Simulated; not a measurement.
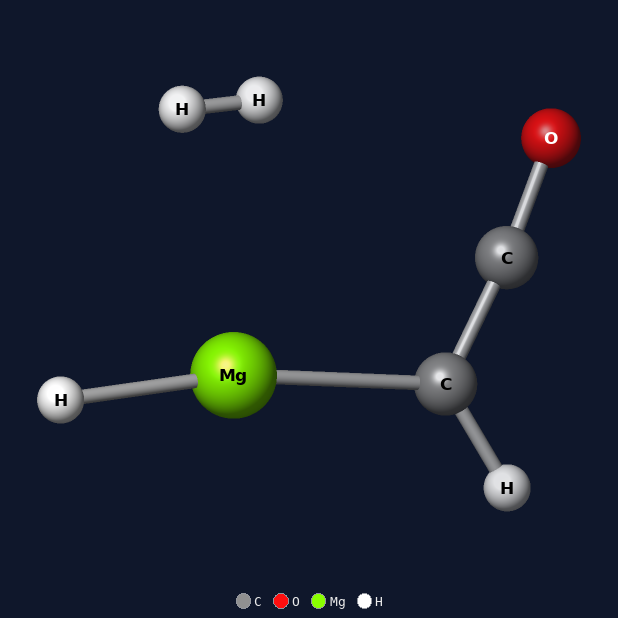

The geometry was computed by an optimisation with PBE0-D4/def2-TZVP. No frequency run is at hand to confirm it as a minimum. Level of theory: RKS PBE0-D4/def2-TZVPP.

What is the HOMO–LUMO gap?

Answer. 6.03 eV.

Give the dispersion correction at this level.

Answer. −10.5 kJ/mol.

Give the HOMO energy (Kohn–Sham orbital) at this level.

Answer. −6.66 eV.

Time and hardware: the PBE0-D4/def2-TZVPP run behind this (8 atoms in its input) needed 3 s (wall time) on 2 threads of Arm Neoverse V1. The host was shared with other jobs. The program was a development build.
